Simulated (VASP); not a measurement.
# Density of states by layer: Pt(110)

A slab of 9 layers with Pt(110) faces, relaxed. A PBEsol calculation by VASP (a plane-wave cutoff of 320 eV and 8 × 11 × 1 k-points). The curves give the density of states an atom of a layer. Energies come in steps of 0.2 eV.

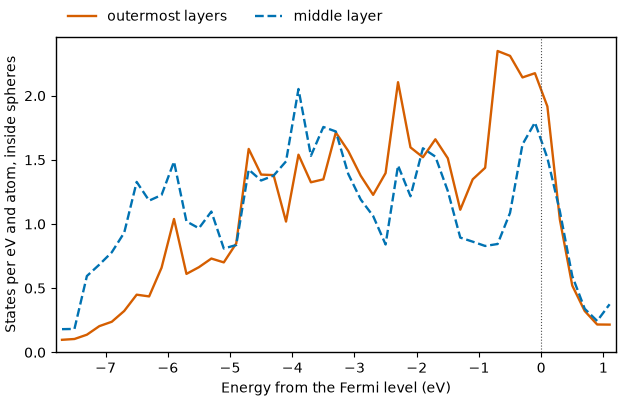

On average between −2 and 0 eV the outermost layers have 1.8 states per eV and atom, the middle layer 1.2. Between −6 and −4 eV the outermost layers have 1.00 states per eV and atom on average, the middle layer 1.2. Real Pt(110) surfaces reconstruct, so theirs may differ. Spin–orbit coupling is left out.

Cost of the run (VASP, SCF, PBEsol, Pt, 9 atoms, k-mesh 8×11×1, cutoff 320 eV): 81 s of wall time on 4 MPI ranks of AMD EPYC 7R43 (Zen 3), shared host.
